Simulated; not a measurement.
Geometry relaxation, with input and output: SiNH₇SO

- system: SiNH₇SO
- method: RKS CAM-B3LYP/def2-SVP

The input holds or restrains some coordinates. It belongs to a series of runs on one base structure; here: pulled along the bonds that form and break, towards end A. Figures and captions count atoms from 1; the log counts them from 0 in places.

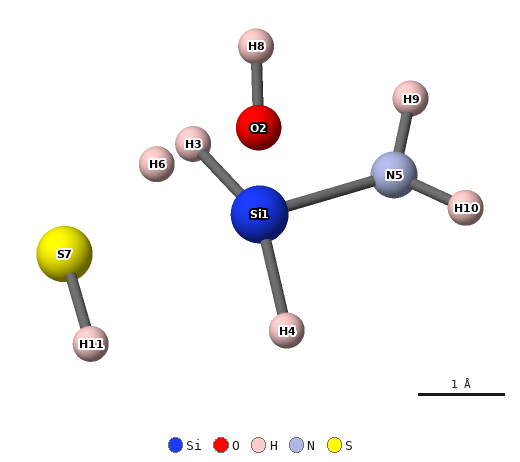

Fig. 1: The input geometry (ball-and-stick view, seen at a tilt; atoms are numbered from 1 in the order of the input). Bond lengths as drawn: H–N 1.01 Å, H–O 0.96 Å, H–S 1.32 Å, H–Si 1.45 to 1.46 Å and N–Si 1.72 Å.

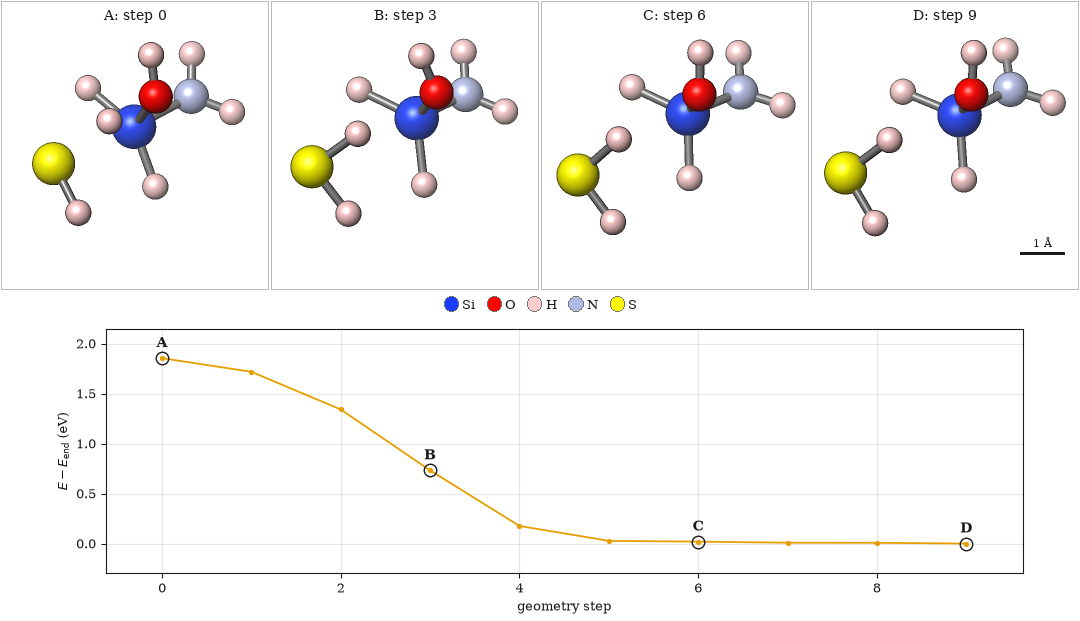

Fig. 2: Frames of the restrained relaxation (ball-and-stick view, seen at a tilt) above the curves, on which the letters mark them (the first geometry is step 0 here and step 1 in the log).

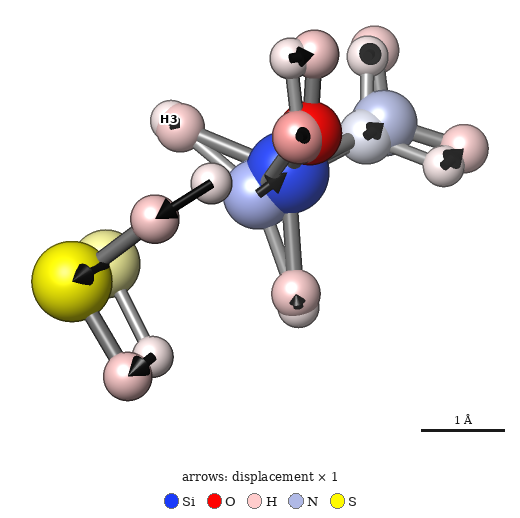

Fig. 3: Start (faint) and end (solid) with the displacements as black arrows, at true length (ball-and-stick view, seen at a tilt). The two geometries are laid on each other by the best rigid fit. The largest move after the best rigid fit is that of H6, 0.82 Å. Largest moves by element: H 0.82 Å, S 0.63 Å, Si 0.45 Å, N 0.31 Å, O 0.22 Å. Among the contacts that change: H6–S7 1.790 → 1.355 Å, Si1–O2 2.067 → 1.731 Å, Si1–H3 1.455 → 1.482 Å, S7–H11 1.324 → 1.348 Å. New bonds form: H6–S7 (1.79 → 1.35 Å). Among the angles that change: H3–Si1–H4 145.4° → 115.8°, O2–Si1–N5 98.4° → 114.4°, H4–Si1–N5 98.1° → 108.8°. After 9 geometry steps the energy has fallen by 1.854 eV. The largest force component goes from 2.1 to 0.74 eV/Å. (Atoms are counted from 1 in the order of the input.)

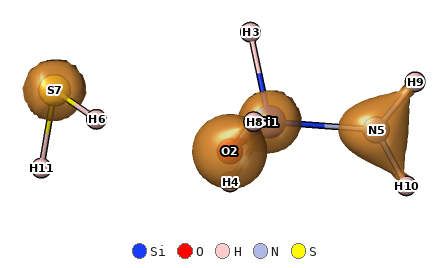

Fig. 4: Isosurface of the total electron density at 2 e/Å³ (orange), seen from the side. At this value the surface falls into five separate pieces. It is pinched off along the Si···S (3.47 Å), Si–N (1.72 Å) and Si–O (1.73 Å) contacts. On the grid the lowest density along these lines, outside the cores, is 0.06 e/Å³ (Si···S, 3.47 Å), 0.9 e/Å³ (Si–N, 1.72 Å), 0.77 e/Å³ (Si–O, 1.73 Å) and 2.3 e/Å³ (O–H, 0.96 Å).

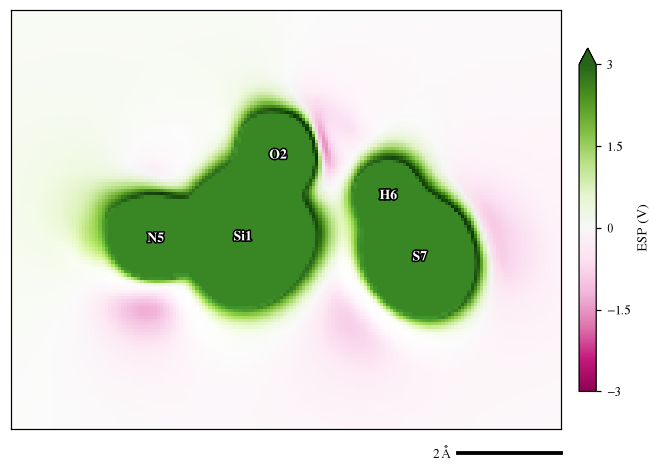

Fig. 5: Molecular electrostatic potential on the plane of atoms O2, Si1 and N5. The section cuts through Si, O, N, H and S sites.

These pictures come from the run below.

**Input**
```yaml
crystal:
  periodic: [false, false, false]
  atoms:
    - { symbol: Si, position_ang: [-0.3327, -0.3496, -0.3779] }
    - { symbol: O, position_ang: [0.8888, 0.7373, 0.8867] }
    - { symbol: H, position_ang: [0.4018, -0.4628, -1.6293] }
    - { symbol: H, position_ang: [-1.6394, -0.1674, 0.2295] }
    - { symbol: "N", position_ang: [0.0037, -1.9223, 0.2369] }
    - { symbol: H, position_ang: [0.5294, 1.7783, 0.2462] }
    - { symbol: S, position_ang: [-0.5891, 2.0529, -1.1246] }
    - { symbol: H, position_ang: [1.8166, 0.5794, 0.7154] }
    - { symbol: H, position_ang: [0.8303, -2.4396, -0.0071] }
    - { symbol: H, position_ang: [-0.359, -2.2363, 1.1207] }
    - { symbol: H, position_ang: [-1.5505, 2.4302, -0.2966] }
basis:
  gaussian: { orbitals: def2-SVP }
hamiltonian:
  xc: cam_b3lyp
relax:
  f_tol: 0.15
  max_steps: 25
  restrain:
    - { distance: [0, 6], at: 3.46, k: 30.0 }
    - { distance: [5, 1], at: 2.27, k: 30.0 }
    - { distance: [0, 1], at: 1.77, k: 30.0 }
    - { distance: [5, 6], at: 1.36, k: 30.0 }
output:
  orbitals: {}
```

Launched with:
```bash
dft run input.yaml --threads 4 --pin off --max-ram 5120MiB --backend cpu --events-out ev --progress --plain --runs-dir out
```

**Log**
```
The last accepted step is kept in [file] (removed where the run ends without a failure and the disk answers)
Engine: dft, aarch64-unknown-linux-gnu
Functional definition: CAM-B3LYP
  parameter alpha = 0.19
  parameter beta = 0.46
  parameter omega = 0.33/bohr
  parameter ac = 0.81
  exchange = (1 - alpha - beta)*b88_x + beta*b88_x_sr(omega) + alpha*exact_x + beta*exact_x_lr(omega)
  correlation = (1 - ac)*vwn5_c + ac*lyp_c
1030 factors; integrals over basis functions are off by at most 4.3e-4 eV
369 factors; integrals over basis functions are off by at most 7.9e-7 eV
mean field evaluation 1: about -22347.2401 eV, gradient 6.1e1 eV
mean field evaluation 2: about -22343.5793 eV, gradient 7.5e1 eV
mean field evaluation 4: about -22354.2125 eV, gradient 3.2e0 eV
mean field evaluation 8: about -22354.2421 eV, gradient 2.6e-2 eV
mean field -22354.24208849 eV, -821.5032445026 hartree, gradient 3.0e-5 eV, S^2 0.000000; 0 other end points of the search recorded, 0 dependent functions left out
the calculation of the forces begins
reference -22354.24221129 eV, -821.5032490152 hartree; 26, 26 occupied and 73, 73 virtual orbitals, 1030 factors
relax step   1: F+E_penalty+E_count = -22354.24208849 eV  Δ(F+E_penalty+E_count) = +0.000e0 eV  max|allowed force component| = 2.059e0 eV/Å  E_restraint = 31.98656161 eV  max|allowed force component, restraints' pulls added| = 2.791e1 eV/Å  Δτ_max = 0.0000 Å  (26 SCF iters, accepted)
  distance Si 0 - S 6 = 2.5289 Å
  distance H 5 - O 1 = 1.2740 Å
  distance Si 0 - O 1 = 2.0670 Å
  distance H 5 - S 6 = 1.7904 Å
these checks for a lower state are left out or cut short: starts, cluster_reference, orbital_swaps, neighbouring_geometries, increment
1030 factors; integrals over basis functions are off by at most 4.6e-4 eV
369 factors; integrals over basis functions are off by at most 7.9e-7 eV
mean field evaluation 16: about -22353.2644 eV, gradient 1.6e1 eV
mean field -22354.37859553 eV, -821.5082610435 hartree, gradient 6.7e-5 eV, S^2 0.000000; 0 other end points of the search recorded, 0 dependent functions left out
[... from here on the field's lines of each further geometry are left out, up to the last ...]
relax step   2: F+E_penalty+E_count = -22354.37859553 eV  Δ(F+E_penalty+E_count) = -1.365e-1 eV  max|allowed force component| = 3.092e0 eV/Å  E_restraint = 15.24709235 eV  max|allowed force component, restraints' pulls added| = 2.045e1 eV/Å  Δτ_max = 0.1949 Å  (31 SCF iters, accepted)
relax step   3: F+E_penalty+E_count = -22354.75506568 eV  Δ(F+E_penalty+E_count) = -3.765e-1 eV  max|allowed force component| = 5.958e0 eV/Å  E_restraint = 5.32137173 eV  max|allowed force component, restraints' pulls added| = 1.173e1 eV/Å  Δτ_max = 0.1949 Å  (33 SCF iters, accepted)
relax step   4: F+E_penalty+E_count = -22355.36444949 eV  Δ(F+E_penalty+E_count) = -6.094e-1 eV  max|allowed force component| = 5.097e0 eV/Å  E_restraint = 0.58651308 eV  max|allowed force component, restraints' pulls added| = 5.139e0 eV/Å  Δτ_max = 0.1950 Å  (30 SCF iters, accepted)
relax step   5: F+E_penalty+E_count = -22355.91974535 eV  Δ(F+E_penalty+E_count) = -5.553e-1 eV  max|allowed force component| = 2.847e0 eV/Å  E_restraint = 0.02136223 eV  max|allowed force component, restraints' pulls added| = 2.559e0 eV/Å  Δτ_max = 0.1935 Å  (29 SCF iters, accepted)
relax step   6: F+E_penalty+E_count = -22356.06850091 eV  Δ(F+E_penalty+E_count) = -1.488e-1 eV  max|allowed force component| = 1.011e0 eV/Å  E_restraint = 0.02228821 eV  max|allowed force component, restraints' pulls added| = 3.675e-1 eV/Å  Δτ_max = 0.2000 Å  (30 SCF iters, accepted)
relax step   7: F+E_penalty+E_count = -22356.07672478 eV  Δ(F+E_penalty+E_count) = -8.224e-3 eV  max|allowed force component| = 7.997e-1 eV/Å  E_restraint = 0.02634588 eV  max|allowed force component, restraints' pulls added| = 2.626e-1 eV/Å  Δτ_max = 0.1700 Å  (30 SCF iters, accepted)
relax step   8: F+E_penalty+E_count = -22356.08738509 eV  Δ(F+E_penalty+E_count) = -1.066e-2 eV  max|allowed force component| = 7.405e-1 eV/Å  E_restraint = 0.02580970 eV  max|allowed force component, restraints' pulls added| = 1.996e-1 eV/Å  Δτ_max = 0.1341 Å  (30 SCF iters, accepted)
relax step   9: F+E_penalty+E_count = -22356.08824379 eV  Δ(F+E_penalty+E_count) = -8.587e-4 eV  max|allowed force component| = 7.811e-1 eV/Å  E_restraint = 0.02363249 eV  max|allowed force component, restraints' pulls added| = 3.852e-1 eV/Å  Δτ_max = 0.1287 Å  (28 SCF iters, accepted)
the calculation of the forces begins
reference -22356.09590821 eV, -821.5713711205 hartree; 26, 26 occupied and 73, 73 virtual orbitals, 1030 factors
relax step  10: F+E_penalty+E_count = -22356.09578014 eV  Δ(F+E_penalty+E_count) = -7.536e-3 eV  max|allowed force component| = 7.432e-1 eV/Å  E_restraint = 0.02462734 eV  max|allowed force component, restraints' pulls added| = 6.488e-2 eV/Å  Δτ_max = 0.0813 Å  (27 SCF iters, accepted)
  distance Si 0 - S 6 = 3.4685 Å
  distance H 5 - O 1 = 2.2674 Å
  distance Si 0 - O 1 = 1.7308 Å
  distance H 5 - S 6 = 1.3549 Å
1030 factors; integrals over basis functions are off by at most 6.4e-4 eV
369 factors; integrals over basis functions are off by at most 1.1e-6 eV
mean field -22356.09578014 eV, -821.5713664142 hartree, gradient 8.0e-5 eV, S^2 0.000000; 1 other end points of the search recorded, 0 dependent functions left out
the calculation of the forces begins
reference -22356.09590821 eV, -821.5713711205 hartree; 26, 26 occupied and 73, 73 virtual orbitals, 1030 factors
Total energy: -22356.09590821 eV, -821.5713711205 hartree
Atom 0 at    -0.078014    -0.545254    -0.070197 Å, force     0.714036     0.488834     0.743227 eV/Å
Atom 1 at     0.878038     0.516810     0.906338 Å, force    -0.713878    -0.676813    -0.706288 eV/Å
Atom 2 at     0.335056    -0.435834    -1.489243 Å, force    -0.004396    -0.014406    -0.007952 eV/Å
Atom 3 at    -1.457962    -0.121494     0.230674 Å, force    -0.022113     0.019446    -0.001912 eV/Å
Atom 4 at     0.087937    -2.209884     0.320340 Å, force     0.026480     0.064881     0.006808 eV/Å
Atom 5 at     0.199375     2.364123    -0.219734 Å, force    -0.072585    -0.023251    -0.077270 eV/Å
Atom 6 at    -0.637054     2.671668    -1.240269 Å, force     0.051631     0.187999     0.045828 eV/Å
Atom 7 at     1.822234     0.322876     0.903008 Å, force     0.015960    -0.008041    -0.002526 eV/Å
Atom 8 at     0.776460    -2.802788    -0.126860 Å, force    -0.000273    -0.020953    -0.003880 eV/Å
Atom 9 at    -0.241135    -2.600741     1.195431 Å, force    -0.002305    -0.018985     0.006685 eV/Å
Atom 10 at    -1.685035     2.840619    -0.409589 Å, force     0.007444     0.001289    -0.002719 eV/Å
Dipole moment:     0.273546    -0.454917     0.255833 e Å
```

**Trajectory as extended XYZ (Å, eV, eV/Å), 10 frames, from step=1 to step=10**
```
11
Properties=species:S:1:pos:R:3:forces:R:3 step=1 energy=-22354.24209
Si   -0.3327   -0.3496   -0.3779    1.4773   0.5334   1.7561
O     0.8888    0.7373    0.8867   -2.0585   1.1953  -1.6902
H     0.4018   -0.4628   -1.6293    0.0312   0.0081  -0.5708
H    -1.6394   -0.1674    0.2295   -0.5700   0.0265  -0.0416
N     0.0037   -1.9223    0.2369   -0.1199   0.0776  -0.1982
H     0.5294    1.7783    0.2462    0.0820  -1.7739   0.2112
S    -0.5891    2.0529   -1.1246    0.9647   0.2455   0.0371
H     1.8166    0.5794    0.7154    0.6514  -0.1639  -0.0959
H     0.8303   -2.4396   -0.0071    0.3650  -0.2269  -0.2102
H    -0.3590   -2.2363    1.1207   -0.2425  -0.1107   0.3836
H    -1.5505    2.4302   -0.2966   -0.5807   0.1892   0.4188
11
Properties=species:S:1:pos:R:3:forces:R:3 step=2 energy=-22354.37860
Si   -0.2811   -0.4462   -0.2990    1.9013   3.0918   1.0993
O     0.8793    0.6068    0.9070   -1.8035  -0.0140  -1.6588
H     0.4003   -0.4650   -1.6256   -0.4496   0.1466   0.0878
H    -1.6379   -0.1710    0.2295    0.1026   0.1693  -0.3796
N     0.0077   -1.9589    0.2474   -0.0991  -2.1611   0.3053
H     0.4377    1.8920    0.1172   -1.2926  -0.2477  -1.4337
S    -0.5485    2.2305   -1.1269    1.6104   0.0980   1.2385
H     1.8238    0.5720    0.7162    0.1035  -0.3148  -0.1229
H     0.8380   -2.4491   -0.0062    0.6092  -0.5436  -0.1415
H    -0.3597   -2.2447    1.1298   -0.2239  -0.4150   0.6967
H    -1.5598    2.4336   -0.2896   -0.4583   0.1906   0.3090
11
Properties=species:S:1:pos:R:3:forces:R:3 step=3 energy=-22354.75507
Si   -0.2258   -0.5169   -0.2269    1.4332   5.9585   0.0827
O     0.8778    0.4694    0.9369   -1.2878  -0.3814  -1.6229
H     0.3919   -0.4620   -1.6196   -0.6184   0.1446   0.5964
H    -1.6300   -0.1678    0.2222    0.6603   0.0775  -0.4869
N     0.0069   -1.9984    0.2536   -0.0766  -4.5495   0.7427
H     0.3590    2.0239   -0.0028   -1.1538   0.2901  -1.4212
S    -0.5213    2.3609   -1.1237    1.1820   0.1600   1.2210
H     1.8208    0.5675    0.7137   -0.5079  -0.3214  -0.0883
H     0.8458   -2.4591   -0.0061    0.7969  -0.8217  -0.0463
H    -0.3612   -2.2531    1.1394   -0.1850  -0.6770   0.9320
H    -1.5639    2.4356   -0.2869   -0.2429   0.1204   0.0909
11
Properties=species:S:1:pos:R:3:forces:R:3 step=4 energy=-22355.36445
Si   -0.1609   -0.5603   -0.1565    0.6268   5.0968  -0.4189
O     0.8785    0.3527    0.9498   -1.1500  -0.1279  -1.0993
H     0.3701   -0.4538   -1.5948   -0.4715   0.1287   0.8204
H    -1.5970   -0.1618    0.2040    0.9168  -0.0178  -0.3750
N    -0.0027   -2.0895    0.2593   -0.3815  -3.6401   0.2995
H     0.2955    2.1621   -0.1131   -0.0314   0.0886  -0.2854
S    -0.5113    2.5552   -1.1377   -0.1707   0.1779   0.5828
H     1.7892    0.5580    0.7075   -0.1120  -0.1708  -0.1434
H     0.8650   -2.5054    0.0052    0.6758  -0.8891   0.1555
H    -0.3579   -2.2954    1.1672    0.0025  -0.7886   0.8060
H    -1.5684    2.4383   -0.2909    0.0952   0.1424  -0.3421
11
Properties=species:S:1:pos:R:3:forces:R:3 step=5 energy=-22355.91974
Si   -0.0886   -0.6207   -0.1431    0.3482   2.8472   0.2668
O     0.8697    0.3931    0.8890   -0.5097  -0.4398  -0.7478
H     0.3676   -0.4657   -1.5549   -0.0097  -0.1043   0.1575
H    -1.4765   -0.1312    0.1186    0.2460  -0.1706  -0.0787
N    -0.0142   -2.2210    0.2883    0.0347  -1.2380   0.0873
H     0.2907    2.3552   -0.1029   -0.1370  -0.0623   0.0022
S    -0.5549    2.6820   -1.1041   -0.2447   0.2597   0.0817
H     1.7882    0.5757    0.6523   -0.1515  -0.1988  -0.0373
H     0.8535   -2.6892    0.0593   -0.0174  -0.4534   0.2792
H    -0.3861   -2.4208    1.2075    0.1545  -0.4769   0.1502
H    -1.6494    2.5428   -0.3101    0.2866   0.0373  -0.1610
11
Properties=species:S:1:pos:R:3:forces:R:3 step=6 energy=-22356.06850
Si   -0.0788   -0.5334   -0.1168    0.8373   0.0470   1.0113
O     0.9142    0.4880    0.8702   -0.5898  -0.5923  -0.8162
H     0.3436   -0.4258   -1.5351   -0.0322   0.0063   0.0528
H    -1.4591   -0.1055    0.2106    0.0991  -0.0099  -0.0846
N     0.0370   -2.2105    0.3072   -0.1099   0.2555  -0.0022
H     0.2054    2.4115   -0.0964   -0.0085  -0.0348  -0.0951
S    -0.5758    2.7395   -1.1520   -0.0068   0.1739   0.0898
H     1.8641    0.3995    0.7089   -0.1715   0.0003   0.0461
H     0.8359   -2.7842    0.0588   -0.0219   0.0414  -0.0824
H    -0.3919   -2.5519    1.1638    0.0325   0.0700  -0.0789
H    -1.6946    2.5728   -0.4194   -0.0283   0.0426  -0.0405
11
Properties=species:S:1:pos:R:3:forces:R:3 step=7 energy=-22356.07672
Si   -0.0498   -0.5545   -0.1185    0.4282   0.7260   0.7062
O     0.8748    0.5290    0.8622   -0.6217  -0.7997  -0.6419
H     0.4391   -0.4562   -1.5122   -0.0228  -0.1123  -0.0715
H    -1.4413   -0.1261    0.1085   -0.0163   0.1066   0.0053
N     0.0261   -2.2098    0.3233    0.1083   0.1044   0.0586
H     0.2345    2.4232   -0.2057   -0.0853  -0.0538  -0.0646
S    -0.6705    2.6886   -1.1764    0.0733   0.2308  -0.0228
H     1.8213    0.3511    0.8289    0.0713   0.0361   0.0473
H     0.7229   -2.8307   -0.0595    0.1695  -0.1566  -0.0638
H    -0.2664   -2.5041    1.2475   -0.0779  -0.0855   0.0321
H    -1.6908    2.6895   -0.2981   -0.0267   0.0038   0.0151
11
Properties=species:S:1:pos:R:3:forces:R:3 step=8 energy=-22356.08738
Si   -0.1040   -0.5498   -0.0668    0.7211   0.4728   0.6679
O     0.8227    0.5206    0.9273   -0.7405  -0.6560  -0.6918
H     0.3360   -0.4047   -1.4770   -0.0331  -0.0605   0.0275
H    -1.4983   -0.1758    0.2193   -0.0579   0.1036   0.0148
N     0.0705   -2.2178    0.3066    0.1319   0.1308  -0.1488
H     0.2785    2.3504   -0.2922   -0.1171  -0.0208  -0.0494
S    -0.6336    2.6700   -1.2410    0.1287   0.1842  -0.0508
H     1.7752    0.3950    0.8693    0.0937  -0.0369   0.0115
H     0.8044   -2.7814   -0.1030    0.0516  -0.0424  -0.0480
H    -0.2364   -2.6003    1.1885   -0.1117  -0.0933   0.1996
H    -1.6151    2.7940   -0.3312   -0.0667   0.0183   0.0675
11
Properties=species:S:1:pos:R:3:forces:R:3 step=9 energy=-22356.08824
Si   -0.0673   -0.5502   -0.0821    0.6596   0.4249   0.7811
O     0.8772    0.5093    0.9092   -0.2911  -0.7332  -0.7658
H     0.3723   -0.4571   -1.4960    0.0013   0.0262   0.0147
H    -1.4496   -0.1113    0.1923    0.0124  -0.0299  -0.0050
N     0.0790   -2.2170    0.3169    0.0542  -0.0920   0.1349
H     0.1880    2.3422   -0.2421   -0.1013  -0.0027  -0.1288
S    -0.6778    2.6622   -1.2375   -0.0977   0.2259   0.2932
H     1.8326    0.3319    0.8895   -0.3852   0.0666   0.0126
H     0.7992   -2.8091   -0.0878   -0.1088   0.0843   0.0306
H    -0.2708   -2.6016    1.1924    0.0569   0.0849  -0.1658
H    -1.6830    2.9007   -0.3549    0.2000  -0.0549  -0.2017
11
Properties=species:S:1:pos:R:3:forces:R:3 step=10 energy=-22356.09578
Si   -0.0780   -0.5453   -0.0702    0.7140   0.4888   0.7432
O     0.8780    0.5168    0.9063   -0.7139  -0.6768  -0.7063
H     0.3351   -0.4358   -1.4892   -0.0044  -0.0144  -0.0080
H    -1.4580   -0.1215    0.2307   -0.0221   0.0194  -0.0019
N     0.0879   -2.2099    0.3203    0.0265   0.0649   0.0068
H     0.1994    2.3641   -0.2197   -0.0726  -0.0233  -0.0773
S    -0.6371    2.6717   -1.2403    0.0516   0.1880   0.0458
H     1.8222    0.3229    0.9030    0.0160  -0.0080  -0.0025
H     0.7765   -2.8028   -0.1269   -0.0003  -0.0210  -0.0039
H    -0.2411   -2.6007    1.1954   -0.0023  -0.0190   0.0067
H    -1.6850    2.8406   -0.4096    0.0074   0.0013  -0.0027
```

**Results in brief**

```json
{"quantity": "outcome", "value": "converged under the restraints of the input"}
{"quantity": "total energy", "value": "−22356.0959 eV"}
{"quantity": "mean-field energy", "value": "−22356.0959 eV"}
{"quantity": "largest force (length of the vector) at the end, held atoms and coordinates included", "value": "1.211 eV/Å"}
{"quantity": "hardware", "value": "4 threads of Arm Neoverse N1, 16 GiB of memory available, shared host"}
{"quantity": "wall time", "value": "26 s (CPU time 96 s)"}
{"quantity": "peak memory", "value": "0.25 GiB"}
```
